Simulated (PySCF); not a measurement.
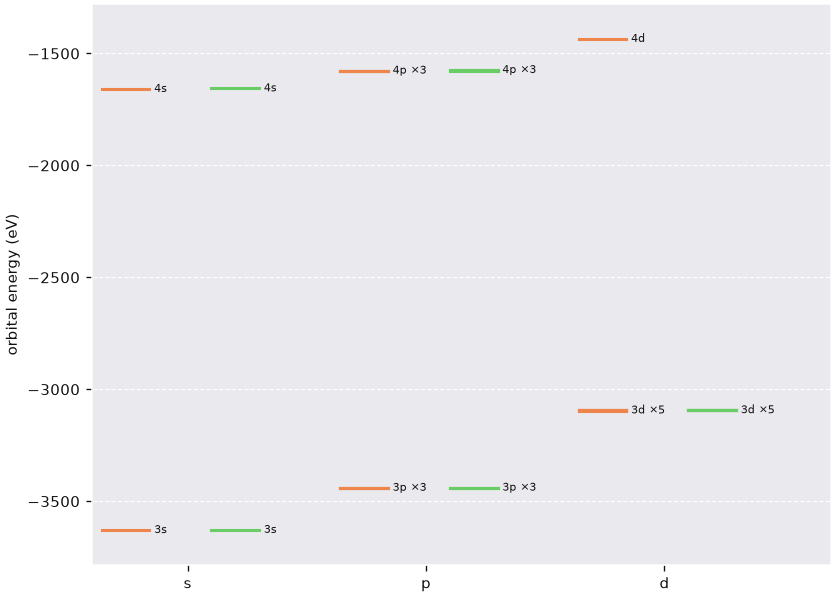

Fig. 1: Orbital energies of the mean field, from the top down to −3630 eV, by angular momentum, α spin at the left of each column and β at the right; ×n counts the orbitals under one label. Empty levels that the record names by l alone aren't drawn. The highest filled orbital is 4d α at −1435 eV, the lowest empty one d α at −1436 eV.

Atomic calculation, with input and output: Hf³⁵⁺

System: Hf³⁵⁺, configuration 1s2 2s2 2p6 3s2 3p6 3d10 4s2 4p6 4d1, multiplicity 2.
Method: unrestricted PBEsol, even-tempered 18s12p9d4f3g, non-relativistic, point nucleus (PySCF).

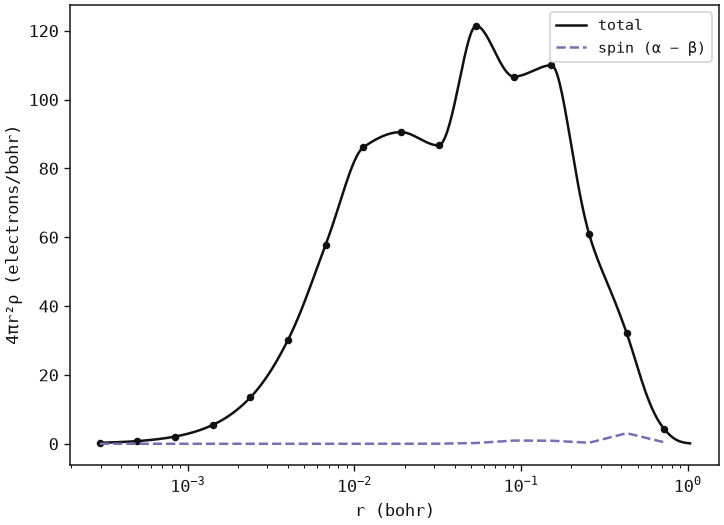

Fig. 2: Spherically averaged radial density 4πr²ρ of the mean field and its spin part; markers are the stored points, which are sparse, and the line is a monotone interpolation between them. The largest stored value is 121 electrons/bohr at r = 0.054 bohr. Root-mean-square radii of the shells: 3d 0.202, 3p 0.230, 3s 0.239, 4d 0.469, 4s 0.479, 4p 0.480 bohr.

These pictures come from the run below.

**Input file**
```python
from pyscf import gto, scf, dft, mp, cc
mol = gto.M(atom="Hf 0 0 0", charge=35, spin=1, symmetry="D2h",
            basis=gto.etbs([(0, 18, 3.2, 2.5), (1, 12, 4.1, 2.5), (2, 9, 4.1, 2.5), (3, 4, 17, 2.7), (4, 3, 25, 2.7)]))
mf = dft.UKS(mol, xc="PBEsol")
mf.irrep_nelec = {'Ag': (6, 6), 'B1g': (2, 1), 'B2g': (1, 1), 'B3g': (1, 1), 'B1u': (3, 3), 'B2u': (3, 3), 'B3u': (3, 3)}
mf.kernel()
```

The script is an equivalent of what the driver set up; the driver started from orbitals of its own, so the log can be shorter than this script's would be, and it computed the properties (radii, ⟨L²⟩, response) afterwards. It held the occupations shell by shell, which the script's counts by irreducible representation don't always enforce.

**Output (extracts)**
```
damping factor = 0
level_shift factor = 0
DIIS = <class 'pyscf.scf.diis.CDIIS'>
diis_start_cycle = 1
diis_space = 10
diis_damp = 0
SCF conv_tol = 1e-09
SCF conv_tol_grad = None
number electrons alpha = 19  beta = 18
XC functionals = PBEsol
    J. P. Perdew, A. Ruzsinszky, G. I. Csonka, O. A. Vydrov, G. E. Scuseria, L. A. Constantin, X. Zhou, and K. Burke.,  Phys. Rev. Lett. 100, 136406 (2008)
    J. P. Perdew, A. Ruzsinszky, G. I. Csonka, O. A. Vydrov, G. E. Scuseria, L. A. Constantin, X. Zhou, and K. Burke.,  Phys. Rev. Lett. 100, 136406 (2008)
cycle= 1 E= -13621.109070507  delta_E= -0.0255  |g|= 0.0575  |ddm|= 0.104
cycle= 2 E= -13621.1091284805  delta_E= -5.8e-05  |g|= 0.00686  |ddm|= 0.00817
cycle= 3 E= -13621.1091293786  delta_E= -8.98e-07  |g|= 0.000241  |ddm|= 0.000786
cycle= 4 E= -13621.1091293794  delta_E= -7.4e-10  |g|= 4.15e-05  |ddm|= 3.37e-05
cycle= 5 E= -13621.1091293794  delta_E= -3.64e-11  |g|= 9.03e-07  |ddm|= 3.75e-06
converged SCF energy = -13621.1091293794  <S^2> = 0.75013189  2S+1 = 2.0001319
```

**Summary**

| quantity | value |
| --- | --- |
| outcome | converged |
| total energy | −13621.1091 hartree |
| kinetic energy | 13623.3463 hartree |
| ⟨S²⟩ | 0.750 |
| ⟨L²⟩ | 6.00 |
| SCF iterations | 5 |
| hardware | 1 CPU thread, shared host |
| CPU time | 2.2 s (integrals apart) |

**Notes**

The driver held the occupations shell by shell, and empty d levels lie below the filled 4d. Relativity is left out, which matters for an atom this heavy.
